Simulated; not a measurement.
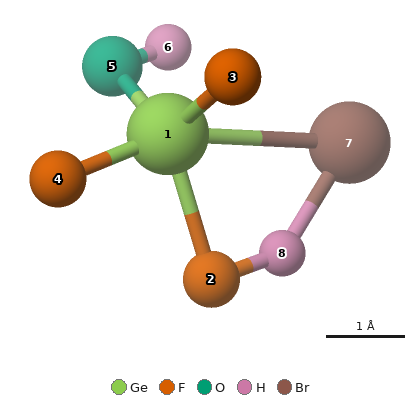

Fig. 1: The structure as given in the input (ball-and-stick view, seen at a tilt; atoms are numbered from 1 in the order of the input). Sticks mark near contacts.

# GeH₂BrOF₃: molecular dynamics (part 1 of 5)

System: GeH₂BrOF₃.
Method: RKS PBE-D4/def2-SVP.

It belongs to a series of runs on one base structure; here: dynamics from the highest image of the converged band. Figures and captions count atoms from 1; the log counts them from 0 in places.

**Output**
```
Engine: dft, aarch64-unknown-linux-gnu
Functional definition: PBE
  parameter kappa = 0.804
  parameter beta = 0.06672455060314922
  exchange = pbe_x(kappa = kappa, mu = beta*pi^2/3)
  correlation = pbe_c(beta = beta)
1399 factors; their error is unknown
mean field evaluation 1: about -136736.2081 eV, gradient 7.6e1 eV
mean field evaluation 2: about -136676.2953 eV, gradient 1.9e2 eV
mean field evaluation 4: about -136745.0384 eV, gradient 1.7e1 eV
mean field evaluation 8: about -136745.4990 eV, gradient 2.0e-1 eV
mean field evaluation 16: about -136745.3804 eV, gradient 2.2e-3 eV
mean field -136745.38036178 eV, -5025.3000389477 hartree, gradient 3.5e-5 eV, S^2 0.000000; 0 other end points of the search recorded, 0 dependent functions left out
the calculation of the forces begins
reference -136745.38039282 eV, -5025.3000400882 hartree; 52, 52 occupied and 78, 78 virtual orbitals, 1399 factors
md step     0: t =     0.00 fs  T =   100.0 K  F+E_penalty+E_count = -136745.57871466 eV  E_kin = 0.077556 eV  conserved = -136745.50115866 eV  (30 SCF iters)
these checks for a lower state are left out or cut short: starts, cluster_reference, orbital_swaps, neighbouring_geometries, increment
1399 factors; their error is unknown
mean field -136745.38016519 eV, -5025.3000317229 hartree, gradient 9.9e-6 eV, S^2 0.000000; 0 other end points of the search recorded, 0 dependent functions left out
the calculation of the forces begins
reference -136745.38019622 eV, -5025.3000328634 hartree; 52, 52 occupied and 78, 78 virtual orbitals, 1399 factors
md step     1: t =     0.50 fs  T =    99.6 K  F+E_penalty+E_count = -136745.57843411 eV  E_kin = 0.077273 eV  conserved = -136745.50116099 eV  (30 SCF iters)
[... from here on the SCF iterations and repeated set-up lines of each step are left out, up to the last step ...]
md step     2: t =     1.00 fs  T =    98.3 K  F+E_penalty+E_count = -136745.57742221 eV  E_kin = 0.076261 eV  conserved = -136745.50116111 eV  (30 SCF iters)
md step     3: t =     1.50 fs  T =    96.1 K  F+E_penalty+E_count = -136745.57569045 eV  E_kin = 0.074532 eV  conserved = -136745.50115851 eV  (30 SCF iters)
md step     4: t =     2.00 fs  T =    93.0 K  F+E_penalty+E_count = -136745.57329257 eV  E_kin = 0.072140 eV  conserved = -136745.50115227 eV  (30 SCF iters)
md step     5: t =     2.50 fs  T =    89.2 K  F+E_penalty+E_count = -136745.57032976 eV  E_kin = 0.069186 eV  conserved = -136745.50114397 eV  (32 SCF iters)
md step     6: t =     3.00 fs  T =    84.9 K  F+E_penalty+E_count = -136745.56694317 eV  E_kin = 0.065810 eV  conserved = -136745.50113336 eV  (31 SCF iters)
md step     7: t =     3.50 fs  T =    80.2 K  F+E_penalty+E_count = -136745.56330752 eV  E_kin = 0.062186 eV  conserved = -136745.50112151 eV  (31 SCF iters)
md step     8: t =     4.00 fs  T =    75.4 K  F+E_penalty+E_count = -136745.55961387 eV  E_kin = 0.058504 eV  conserved = -136745.50110982 eV  (30 SCF iters)
md step     9: t =     4.50 fs  T =    70.9 K  F+E_penalty+E_count = -136745.55604857 eV  E_kin = 0.054949 eV  conserved = -136745.50109972 eV  (31 SCF iters)
md step    10: t =     5.00 fs  T =    66.6 K  F+E_penalty+E_count = -136745.55277061 eV  E_kin = 0.051678 eV  conserved = -136745.50109255 eV  (30 SCF iters)
md step    11: t =     5.50 fs  T =    62.9 K  F+E_penalty+E_count = -136745.54989063 eV  E_kin = 0.048802 eV  conserved = -136745.50108853 eV  (31 SCF iters)
md step    12: t =     6.00 fs  T =    59.8 K  F+E_penalty+E_count = -136745.54746077 eV  E_kin = 0.046371 eV  conserved = -136745.50108928 eV  (31 SCF iters)
md step    13: t =     6.50 fs  T =    57.2 K  F+E_penalty+E_count = -136745.54546788 eV  E_kin = 0.044374 eV  conserved = -136745.50109346 eV  (29 SCF iters)
md step    14: t =     7.00 fs  T =    55.1 K  F+E_penalty+E_count = -136745.54384571 eV  E_kin = 0.042746 eV  conserved = -136745.50109990 eV  (31 SCF iters)
md step    15: t =     7.50 fs  T =    53.4 K  F+E_penalty+E_count = -136745.54249229 eV  E_kin = 0.041385 eV  conserved = -136745.50110702 eV  (31 SCF iters)
md step    16: t =     8.00 fs  T =    51.8 K  F+E_penalty+E_count = -136745.54129379 eV  E_kin = 0.040180 eV  conserved = -136745.50111339 eV  (31 SCF iters)
md step    17: t =     8.50 fs  T =    50.3 K  F+E_penalty+E_count = -136745.54014756 eV  E_kin = 0.039030 eV  conserved = -136745.50111789 eV  (31 SCF iters)
md step    18: t =     9.00 fs  T =    48.8 K  F+E_penalty+E_count = -136745.53898053 eV  E_kin = 0.037861 eV  conserved = -136745.50111962 eV  (31 SCF iters)
md step    19: t =     9.50 fs  T =    47.2 K  F+E_penalty+E_count = -136745.53776077 eV  E_kin = 0.036642 eV  conserved = -136745.50111853 eV  (30 SCF iters)
md step    20: t =    10.00 fs  T =    45.6 K  F+E_penalty+E_count = -136745.53649936 eV  E_kin = 0.035384 eV  conserved = -136745.50111514 eV  (30 SCF iters)
md step    21: t =    10.50 fs  T =    44.0 K  F+E_penalty+E_count = -136745.53524439 eV  E_kin = 0.034134 eV  conserved = -136745.50111022 eV  (31 SCF iters)
md step    22: t =    11.00 fs  T =    42.5 K  F+E_penalty+E_count = -136745.53406902 eV  E_kin = 0.032964 eV  conserved = -136745.50110465 eV  (31 SCF iters)
md step    23: t =    11.50 fs  T =    41.2 K  F+E_penalty+E_count = -136745.53305665 eV  E_kin = 0.031957 eV  conserved = -136745.50109951 eV  (32 SCF iters)
md step    24: t =    12.00 fs  T =    40.2 K  F+E_penalty+E_count = -136745.53228517 eV  E_kin = 0.031190 eV  conserved = -136745.50109560 eV  (31 SCF iters)
md step    25: t =    12.50 fs  T =    39.6 K  F+E_penalty+E_count = -136745.53181439 eV  E_kin = 0.030721 eV  conserved = -136745.50109341 eV  (31 SCF iters)
md step    26: t =    13.00 fs  T =    39.4 K  F+E_penalty+E_count = -136745.53167755 eV  E_kin = 0.030584 eV  conserved = -136745.50109315 eV  (31 SCF iters)
md step    27: t =    13.50 fs  T =    39.7 K  F+E_penalty+E_count = -136745.53187822 eV  E_kin = 0.030784 eV  conserved = -136745.50109469 eV  (31 SCF iters)
md step    28: t =    14.00 fs  T =    40.4 K  F+E_penalty+E_count = -136745.53239247 eV  E_kin = 0.031294 eV  conserved = -136745.50109832 eV  (31 SCF iters)
md step    29: t =    14.50 fs  T =    41.3 K  F+E_penalty+E_count = -136745.53317127 eV  E_kin = 0.032069 eV  conserved = -136745.50110238 eV  (31 SCF iters)
md step    30: t =    15.00 fs  T =    42.6 K  F+E_penalty+E_count = -136745.53415080 eV  E_kin = 0.033044 eV  conserved = -136745.50110706 eV  (32 SCF iters)
md step    31: t =    15.50 fs  T =    44.0 K  F+E_penalty+E_count = -136745.53525624 eV  E_kin = 0.034144 eV  conserved = -136745.50111177 eV  (31 SCF iters)
md step    32: t =    16.00 fs  T =    45.5 K  F+E_penalty+E_count = -136745.53640882 eV  E_kin = 0.035292 eV  conserved = -136745.50111673 eV  (31 SCF iters)
md step    33: t =    16.50 fs  T =    46.9 K  F+E_penalty+E_count = -136745.53752872 eV  E_kin = 0.036407 eV  conserved = -136745.50112147 eV  (31 SCF iters)
md step    34: t =    17.00 fs  T =    48.2 K  F+E_penalty+E_count = -136745.53853978 eV  E_kin = 0.037414 eV  conserved = -136745.50112573 eV  (31 SCF iters)
md step    35: t =    17.50 fs  T =    49.3 K  F+E_penalty+E_count = -136745.53937325 eV  E_kin = 0.038244 eV  conserved = -136745.50112916 eV  (32 SCF iters)
md step    36: t =    18.00 fs  T =    50.1 K  F+E_penalty+E_count = -136745.53997261 eV  E_kin = 0.038841 eV  conserved = -136745.50113159 eV  (31 SCF iters)
md step    37: t =    18.50 fs  T =    50.5 K  F+E_penalty+E_count = -136745.54029810 eV  E_kin = 0.039165 eV  conserved = -136745.50113267 eV  (32 SCF iters)
md step    38: t =    19.00 fs  T =    50.5 K  F+E_penalty+E_count = -136745.54033126 eV  E_kin = 0.039199 eV  conserved = -136745.50113226 eV  (31 SCF iters)
md step    39: t =    19.50 fs  T =    50.2 K  F+E_penalty+E_count = -136745.54007727 eV  E_kin = 0.038947 eV  conserved = -136745.50113038 eV  (31 SCF iters)
md step    40: t =    20.00 fs  T =    49.6 K  F+E_penalty+E_count = -136745.53956548 eV  E_kin = 0.038438 eV  conserved = -136745.50112797 eV  (31 SCF iters)
md step    41: t =    20.50 fs  T =    48.6 K  F+E_penalty+E_count = -136745.53884333 eV  E_kin = 0.037719 eV  conserved = -136745.50112408 eV  (31 SCF iters)
md step    42: t =    21.00 fs  T =    47.5 K  F+E_penalty+E_count = -136745.53797463 eV  E_kin = 0.036855 eV  conserved = -136745.50111954 eV  (31 SCF iters)
md step    43: t =    21.50 fs  T =    46.3 K  F+E_penalty+E_count = -136745.53703094 eV  E_kin = 0.035916 eV  conserved = -136745.50111488 eV  (30 SCF iters)
md step    44: t =    22.00 fs  T =    45.1 K  F+E_penalty+E_count = -136745.53608529 eV  E_kin = 0.034975 eV  conserved = -136745.50111051 eV  (31 SCF iters)
md step    45: t =    22.50 fs  T =    44.0 K  F+E_penalty+E_count = -136745.53520669 eV  E_kin = 0.034100 eV  conserved = -136745.50110668 eV  (30 SCF iters)
md step    46: t =    23.00 fs  T =    43.0 K  F+E_penalty+E_count = -136745.53445615 eV  E_kin = 0.033353 eV  conserved = -136745.50110353 eV  (31 SCF iters)
md step    47: t =    23.50 fs  T =    42.3 K  F+E_penalty+E_count = -136745.53388375 eV  E_kin = 0.032782 eV  conserved = -136745.50110125 eV  (31 SCF iters)
md step    48: t =    24.00 fs  T =    41.8 K  F+E_penalty+E_count = -136745.53352590 eV  E_kin = 0.032426 eV  conserved = -136745.50110001 eV  (31 SCF iters)
md step    49: t =    24.50 fs  T =    41.7 K  F+E_penalty+E_count = -136745.53340264 eV  E_kin = 0.032303 eV  conserved = -136745.50109999 eV  (31 SCF iters)
md step    50: t =    25.00 fs  T =    41.8 K  F+E_penalty+E_count = -136745.53351456 eV  E_kin = 0.032413 eV  conserved = -136745.50110139 eV  (30 SCF iters)
md step    51: t =    25.50 fs  T =    42.2 K  F+E_penalty+E_count = -136745.53383999 eV  E_kin = 0.032736 eV  conserved = -136745.50110427 eV  (31 SCF iters)
md step    52: t =    26.00 fs  T =    42.8 K  F+E_penalty+E_count = -136745.53433388 eV  E_kin = 0.033225 eV  conserved = -136745.50110855 eV  (31 SCF iters)
md step    53: t =    26.50 fs  T =    43.6 K  F+E_penalty+E_count = -136745.53492905 eV  E_kin = 0.033815 eV  conserved = -136745.50111395 eV  (31 SCF iters)
md step    54: t =    27.00 fs  T =    44.4 K  F+E_penalty+E_count = -136745.53554095 eV  E_kin = 0.034421 eV  conserved = -136745.50111996 eV  (31 SCF iters)
md step    55: t =    27.50 fs  T =    45.1 K  F+E_penalty+E_count = -136745.53607563 eV  E_kin = 0.034950 eV  conserved = -136745.50112596 eV  (31 SCF iters)
md step    56: t =    28.00 fs  T =    45.5 K  F+E_penalty+E_count = -136745.53643953 eV  E_kin = 0.035308 eV  conserved = -136745.50113130 eV  (30 SCF iters)
md step    57: t =    28.50 fs  T =    45.7 K  F+E_penalty+E_count = -136745.53654971 eV  E_kin = 0.035414 eV  conserved = -136745.50113545 eV  (31 SCF iters)
md step    58: t =    29.00 fs  T =    45.4 K  F+E_penalty+E_count = -136745.53634236 eV  E_kin = 0.035204 eV  conserved = -136745.50113807 eV  (31 SCF iters)
md step    59: t =    29.50 fs  T =    44.7 K  F+E_penalty+E_count = -136745.53577848 eV  E_kin = 0.034640 eV  conserved = -136745.50113889 eV  (31 SCF iters)
md step    60: t =    30.00 fs  T =    43.5 K  F+E_penalty+E_count = -136745.53484675 eV  E_kin = 0.033709 eV  conserved = -136745.50113796 eV  (31 SCF iters)
md step    61: t =    30.50 fs  T =    41.8 K  F+E_penalty+E_count = -136745.53356338 eV  E_kin = 0.032428 eV  conserved = -136745.50113535 eV  (30 SCF iters)
md step    62: t =    31.00 fs  T =    39.8 K  F+E_penalty+E_count = -136745.53197047 eV  E_kin = 0.030839 eV  conserved = -136745.50113133 eV  (31 SCF iters)
md step    63: t =    31.50 fs  T =    37.4 K  F+E_penalty+E_count = -136745.53013244 eV  E_kin = 0.029007 eV  conserved = -136745.50112537 eV  (31 SCF iters)
md step    64: t =    32.00 fs  T =    34.8 K  F+E_penalty+E_count = -136745.52813568 eV  E_kin = 0.027017 eV  conserved = -136745.50111898 eV  (30 SCF iters)
md step    65: t =    32.50 fs  T =    32.2 K  F+E_penalty+E_count = -136745.52608101 eV  E_kin = 0.024969 eV  conserved = -136745.50111188 eV  (31 SCF iters)
md step    66: t =    33.00 fs  T =    29.6 K  F+E_penalty+E_count = -136745.52408128 eV  E_kin = 0.022977 eV  conserved = -136745.50110443 eV  (31 SCF iters)
md step    67: t =    33.50 fs  T =    27.3 K  F+E_penalty+E_count = -136745.52225435 eV  E_kin = 0.021157 eV  conserved = -136745.50109718 eV  (30 SCF iters)
md step    68: t =    34.00 fs  T =    25.3 K  F+E_penalty+E_count = -136745.52071460 eV  E_kin = 0.019624 eV  conserved = -136745.50109076 eV  (31 SCF iters)
md step    69: t =    34.50 fs  T =    23.8 K  F+E_penalty+E_count = -136745.51956329 eV  E_kin = 0.018478 eV  conserved = -136745.50108578 eV  (31 SCF iters)
md step    70: t =    35.00 fs  T =    22.9 K  F+E_penalty+E_count = -136745.51887891 eV  E_kin = 0.017796 eV  conserved = -136745.50108274 eV  (31 SCF iters)
md step    71: t =    35.50 fs  T =    22.7 K  F+E_penalty+E_count = -136745.51870941 eV  E_kin = 0.017627 eV  conserved = -136745.50108194 eV  (30 SCF iters)
md step    72: t =    36.00 fs  T =    23.2 K  F+E_penalty+E_count = -136745.51906781 eV  E_kin = 0.017984 eV  conserved = -136745.50108338 eV  (31 SCF iters)
md step    73: t =    36.50 fs  T =    24.3 K  F+E_penalty+E_count = -136745.51993217 eV  E_kin = 0.018845 eV  conserved = -136745.50108683 eV  (30 SCF iters)
md step    74: t =    37.00 fs  T =    26.0 K  F+E_penalty+E_count = -136745.52124957 eV  E_kin = 0.020158 eV  conserved = -136745.50109178 eV  (30 SCF iters)
md step    75: t =    37.50 fs  T =    28.2 K  F+E_penalty+E_count = -136745.52294374 eV  E_kin = 0.021846 eV  conserved = -136745.50109764 eV  (30 SCF iters)
md step    76: t =    38.00 fs  T =    30.7 K  F+E_penalty+E_count = -136745.52492431 eV  E_kin = 0.023821 eV  conserved = -136745.50110378 eV  (31 SCF iters)
md step    77: t =    38.50 fs  T =    33.5 K  F+E_penalty+E_count = -136745.52709689 eV  E_kin = 0.025987 eV  conserved = -136745.50110954 eV  (31 SCF iters)
md step    78: t =    39.00 fs  T =    36.4 K  F+E_penalty+E_count = -136745.52937292 eV  E_kin = 0.028259 eV  conserved = -136745.50111435 eV  (30 SCF iters)
md step    79: t =    39.50 fs  T =    39.4 K  F+E_penalty+E_count = -136745.53167827 eV  E_kin = 0.030561 eV  conserved = -136745.50111776 eV  (30 SCF iters)
md step    80: t =    40.00 fs  T =    42.3 K  F+E_penalty+E_count = -136745.53396007 eV  E_kin = 0.032841 eV  conserved = -136745.50111955 eV  (31 SCF iters)
md step    81: t =    40.50 fs  T =    45.2 K  F+E_penalty+E_count = -136745.53619050 eV  E_kin = 0.035071 eV  conserved = -136745.50111966 eV  (31 SCF iters)
md step    82: t =    41.00 fs  T =    48.0 K  F+E_penalty+E_count = -136745.53836679 eV  E_kin = 0.037248 eV  conserved = -136745.50111840 eV  (31 SCF iters)
md step    83: t =    41.50 fs  T =    50.8 K  F+E_penalty+E_count = -136745.54050630 eV  E_kin = 0.039390 eV  conserved = -136745.50111644 eV  (31 SCF iters)
md step    84: t =    42.00 fs  T =    53.5 K  F+E_penalty+E_count = -136745.54263662 eV  E_kin = 0.041522 eV  conserved = -136745.50111468 eV  (30 SCF iters)
md step    85: t =    42.50 fs  T =    56.3 K  F+E_penalty+E_count = -136745.54478224 eV  E_kin = 0.043668 eV  conserved = -136745.50111401 eV  (31 SCF iters)
md step    86: t =    43.00 fs  T =    59.1 K  F+E_penalty+E_count = -136745.54695070 eV  E_kin = 0.045835 eV  conserved = -136745.50111524 eV  (31 SCF iters)
md step    87: t =    43.50 fs  T =    61.9 K  F+E_penalty+E_count = -136745.54912110 eV  E_kin = 0.048002 eV  conserved = -136745.50111874 eV  (30 SCF iters)
md step    88: t =    44.00 fs  T =    64.6 K  F+E_penalty+E_count = -136745.55123870 eV  E_kin = 0.050115 eV  conserved = -136745.50112414 eV  (31 SCF iters)
md step    89: t =    44.50 fs  T =    67.2 K  F+E_penalty+E_count = -136745.55321798 eV  E_kin = 0.052087 eV  conserved = -136745.50113087 eV  (30 SCF iters)
md step    90: t =    45.00 fs  T =    69.4 K  F+E_penalty+E_count = -136745.55495242 eV  E_kin = 0.053815 eV  conserved = -136745.50113792 eV  (31 SCF iters)
md step    91: t =    45.50 fs  T =    71.2 K  F+E_penalty+E_count = -136745.55632989 eV  E_kin = 0.055186 eV  conserved = -136745.50114419 eV  (30 SCF iters)
md step    92: t =    46.00 fs  T =    72.3 K  F+E_penalty+E_count = -136745.55724951 eV  E_kin = 0.056101 eV  conserved = -136745.50114874 eV  (30 SCF iters)
md step    93: t =    46.50 fs  T =    72.8 K  F+E_penalty+E_count = -136745.55763677 eV  E_kin = 0.056485 eV  conserved = -136745.50115161 eV  (31 SCF iters)
md step    94: t =    47.00 fs  T =    72.6 K  F+E_penalty+E_count = -136745.55745017 eV  E_kin = 0.056299 eV  conserved = -136745.50115138 eV  (32 SCF iters)
md step    95: t =    47.50 fs  T =    71.6 K  F+E_penalty+E_count = -136745.55668778 eV  E_kin = 0.055539 eV  conserved = -136745.50114891 eV  (32 SCF iters)
md step    96: t =    48.00 fs  T =    69.9 K  F+E_penalty+E_count = -136745.55538181 eV  E_kin = 0.054237 eV  conserved = -136745.50114467 eV  (31 SCF iters)
md step    97: t =    48.50 fs  T =    67.6 K  F+E_penalty+E_count = -136745.55359221 eV  E_kin = 0.052453 eV  conserved = -136745.50113922 eV  (31 SCF iters)
md step    98: t =    49.00 fs  T =    64.8 K  F+E_penalty+E_count = -136745.55139817 eV  E_kin = 0.050265 eV  conserved = -136745.50113308 eV  (32 SCF iters)
md step    99: t =    49.50 fs  T =    61.6 K  F+E_penalty+E_count = -136745.54889035 eV  E_kin = 0.047764 eV  conserved = -136745.50112663 eV  (32 SCF iters)
md step   100: t =    50.00 fs  T =    58.1 K  F+E_penalty+E_count = -136745.54616494 eV  E_kin = 0.045045 eV  conserved = -136745.50112012 eV  (32 SCF iters)
md step   101: t =    50.50 fs  T =    54.4 K  F+E_penalty+E_count = -136745.54332014 eV  E_kin = 0.042206 eV  conserved = -136745.50111371 eV  (31 SCF iters)
md step   102: t =    51.00 fs  T =    50.7 K  F+E_penalty+E_count = -136745.54045382 eV  E_kin = 0.039346 eV  conserved = -136745.50110743 eV  (32 SCF iters)
md step   103: t =    51.50 fs  T =    47.1 K  F+E_penalty+E_count = -136745.53766204 eV  E_kin = 0.036561 eV  conserved = -136745.50110148 eV  (32 SCF iters)
md step   104: t =    52.00 fs  T =    43.8 K  F+E_penalty+E_count = -136745.53503578 eV  E_kin = 0.033940 eV  conserved = -136745.50109541 eV  (31 SCF iters)
md step   105: t =    52.50 fs  T =    40.7 K  F+E_penalty+E_count = -136745.53266009 eV  E_kin = 0.031569 eV  conserved = -136745.50109081 eV  (31 SCF iters)
md step   106: t =    53.00 fs  T =    38.1 K  F+E_penalty+E_count = -136745.53060659 eV  E_kin = 0.029519 eV  conserved = -136745.50108787 eV  (32 SCF iters)
md step   107: t =    53.50 fs  T =    35.9 K  F+E_penalty+E_count = -136745.52892997 eV  E_kin = 0.027844 eV  conserved = -136745.50108553 eV  (32 SCF iters)
md step   108: t =    54.00 fs  T =    34.3 K  F+E_penalty+E_count = -136745.52766854 eV  E_kin = 0.026584 eV  conserved = -136745.50108431 eV  (32 SCF iters)
md step   109: t =    54.50 fs  T =    33.2 K  F+E_penalty+E_count = -136745.52684188 eV  E_kin = 0.025758 eV  conserved = -136745.50108413 eV  (25 SCF iters)
md step   110: t =    55.00 fs  T =    32.7 K  F+E_penalty+E_count = -136745.52645328 eV  E_kin = 0.025369 eV  conserved = -136745.50108478 eV  (25 SCF iters)
md step   111: t =    55.50 fs  T =    32.8 K  F+E_penalty+E_count = -136745.52649288 eV  E_kin = 0.025407 eV  conserved = -136745.50108608 eV  (24 SCF iters)
md step   112: t =    56.00 fs  T =    33.3 K  F+E_penalty+E_count = -136745.52694064 eV  E_kin = 0.025853 eV  conserved = -136745.50108788 eV  (24 SCF iters)
md step   113: t =    56.50 fs  T =    34.4 K  F+E_penalty+E_count = -136745.52776824 eV  E_kin = 0.026678 eV  conserved = -136745.50109017 eV  (25 SCF iters)
md step   114: t =    57.00 fs  T =    35.9 K  F+E_penalty+E_count = -136745.52893941 eV  E_kin = 0.027846 eV  conserved = -136745.50109299 eV  (25 SCF iters)
md step   115: t =    57.50 fs  T =    37.8 K  F+E_penalty+E_count = -136745.53040955 eV  E_kin = 0.029313 eV  conserved = -136745.50109655 eV  (25 SCF iters)
md step   116: t =    58.00 fs  T =    40.0 K  F+E_penalty+E_count = -136745.53212436 eV  E_kin = 0.031024 eV  conserved = -136745.50110050 eV  (32 SCF iters)
md step   117: t =    58.50 fs  T =    42.4 K  F+E_penalty+E_count = -136745.53402157 eV  E_kin = 0.032917 eV  conserved = -136745.50110504 eV  (31 SCF iters)
md step   118: t =    59.00 fs  T =    45.0 K  F+E_penalty+E_count = -136745.53603177 eV  E_kin = 0.034922 eV  conserved = -136745.50110955 eV  (32 SCF iters)
md step   119: t =    59.50 fs  T =    47.7 K  F+E_penalty+E_count = -136745.53808291 eV  E_kin = 0.036970 eV  conserved = -136745.50111328 eV  (32 SCF iters)
```

Time and hardware: the PBE-D4/def2-SVP dynamics run behind this (8 atoms in its input) took 5.2 min of wall time on 4 threads of Arm Neoverse V1, with a peak memory of 0.22 GiB. Launch command: `dft run input.yaml --threads 4 --pin off --max-ram 5120MiB --backend cpu --events-out ev --progress --plain --runs-dir out`. The host was shared, and the program was a development build.
